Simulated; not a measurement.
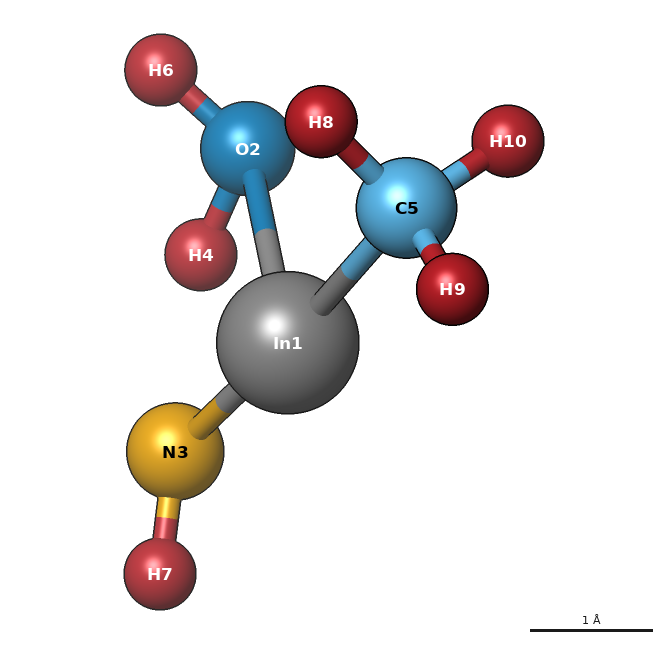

The view is orthographic, and the bar gives the scale. Computed geometry: PBE0-D4/def2-TZVP optimisation.

Write Cartesian coordinates in Å in the frame of the picture: x to the right, y up, z towards the viewer, origin at the mean of the atomic positions.

```xyz
10
CH6InNO
In  -0.03  -0.68   0.18
O   -0.36   0.92  -1.68
N   -0.96  -1.57  -1.24
H   -0.75   0.04  -1.98
C    0.94   0.43   1.69
H   -1.08   1.56  -1.70
H   -1.08  -2.57  -1.14
H    0.24   1.14   2.14
H    1.32  -0.24   2.47
H    1.77   0.98   1.25
```

The PBE0-D4/def2-TZVP run behind this (10 atoms in its input) took 30 s (wall time) on 4 threads of Arm Neoverse V1. The host was shared, so the time is rough. The program was a development build.
